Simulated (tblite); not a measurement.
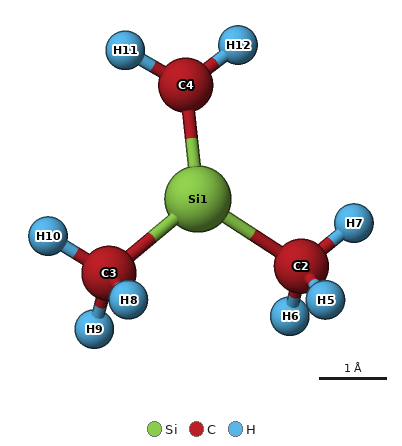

**Figure 1.** The structure as given in the input (ball-and-stick view, seen at a tilt; atoms are numbered from 1 in the order of the input).

Run report: C3H8Si, frequency calculation

- system: C3H8Si
- method: GFN2-xTB harmonic vibrations, gas phase (tblite 0.8.0)

## Log
```
mode    cm-1     km/mol
  1      63.9      0.00
  2      83.2      0.48
  3     170.7     25.96
  4     173.6     23.04
  5     186.5      1.93
  6     399.2      0.01
  7     464.5     20.21
  8     671.9     10.71
  9     734.7      0.43
 10     772.8     21.82
 11     781.4      0.01
 12     835.4     72.81
 13     835.9     59.76
 14     857.4    208.32
 15    1135.6    121.99
 16    1371.7     10.14
 17    1376.0      4.97
 18    1413.1     13.57
 19    1479.7      0.03
 20    1484.2      0.48
 21    1488.7      0.00
 22    1494.3      0.60
 23    3013.2      4.87
 24    3015.5     14.97
 25    3016.9     42.88
 26    3021.0     40.30
 27    3055.6     20.85
 28    3057.2     32.13
 29    3088.0     10.84
 30    3117.6     37.56
ZPE 255.160  H(298)-E 277.127  G(298)-E 177.019 kJ/mol  S 335.77 J/(mol K)
```

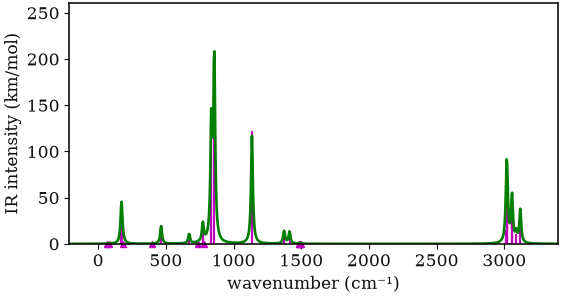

**Figure 2.** Harmonic infrared spectrum, unscaled: sticks (degenerate modes added up, dark ones marked on the axis) with a Lorentzian envelope of 16 cm⁻¹ full width, scaled to the tallest stick. 30 modes from 64 to 3118 cm⁻¹, none imaginary. The strongest line is at 857 cm⁻¹ (208 km/mol).

This output came from the following input.

## Input file
```
{"job": {"kind": "ir", "xc": "GFN2-xTB", "basis": "xTB"}, "charge": 0, "multiplicity": 1}
Si    -1.486702     0.121220     0.132326
C     -1.720996    -0.972952    -1.396908
C     -1.409389    -0.956392     1.688516
C     -1.354384     1.868637     0.120820
H     -0.934442    -1.720032    -1.483530
H     -2.674152    -1.497516    -1.374608
H     -1.700831    -0.365830    -2.296236
H     -0.537385    -1.607058     1.681935
H     -2.291328    -1.585574     1.789705
H     -1.346147    -0.330100     2.572566
H     -1.225091     2.441406     1.021968
H     -1.397210     2.446501    -0.785039
```

The first line tells a small driver script what to run in tblite; the rest is the geometry in Å.

Run as:
```bash
OMP_NUM_THREADS=1 python <driver script> task.json out
```

## Results in brief

| quantity | value |
| --- | --- |
| outcome | converged |
| total energy | −330.5897 eV |
| zero-point energy | 60.9850 kcal/mol |
| hardware | 1 CPU thread, shared host |
| peak memory | 0.5 GiB |

The GFN2-xTB harmonic vibrations run behind this (12 atoms in its input) took 0.25 s of wall time on one thread of Arm Neoverse V2. The machine was shared, so the time is rough.
